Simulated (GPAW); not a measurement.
# BN in line between two Zr chains: one junction, four ways to compute it

The conductance of BN in line between two Zr chains at zero bias, for electrons of each energy, on one geometry (GPAW), by PBE and DZP basis; PBE and SZP basis; PBE and SZ basis; RPBE and DZP basis. SZ, SZP and DZP are atomic-orbital bases of growing size. The atoms stand where they were built, without relaxation. Both spins are treated alike.

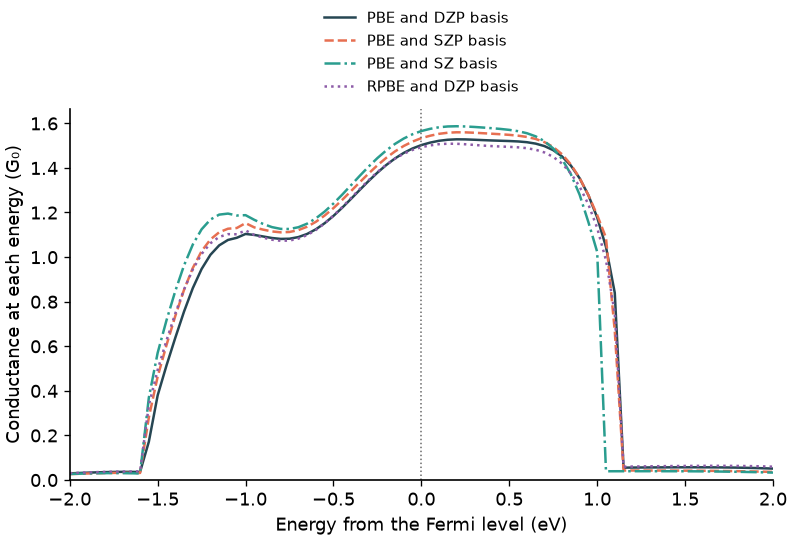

| run | conductance at the Fermi level (G₀ = 2e²/h) |
| --- | --- |
| PBE and DZP basis | 1.50 |
| PBE and SZP basis | 1.53 |
| PBE and SZ basis | 1.57 |
| RPBE and DZP basis | 1.49 |

At the Fermi level the conductances lie within 5 % of each other. The largest difference from the first one anywhere in the window is 1.0 G₀.

Measured cost of this study's runs, whether or not they are used above (GPAW, transmission, Zr12BN, 14 atoms, k-mesh 1×1×3, transverse mesh 1×1), all on 1 thread of Arm Neoverse V1, shared host:

| level | basis | wall time |
| --- | --- | --- |
| PBE, LCAO | dzp | 4.6 min |
| PBE, LCAO | szp(dzp) | 3.4 min |
| PBE, LCAO | sz(dzp) | 2.2 min |
| RPBE, LCAO | dzp | 4.5 min |
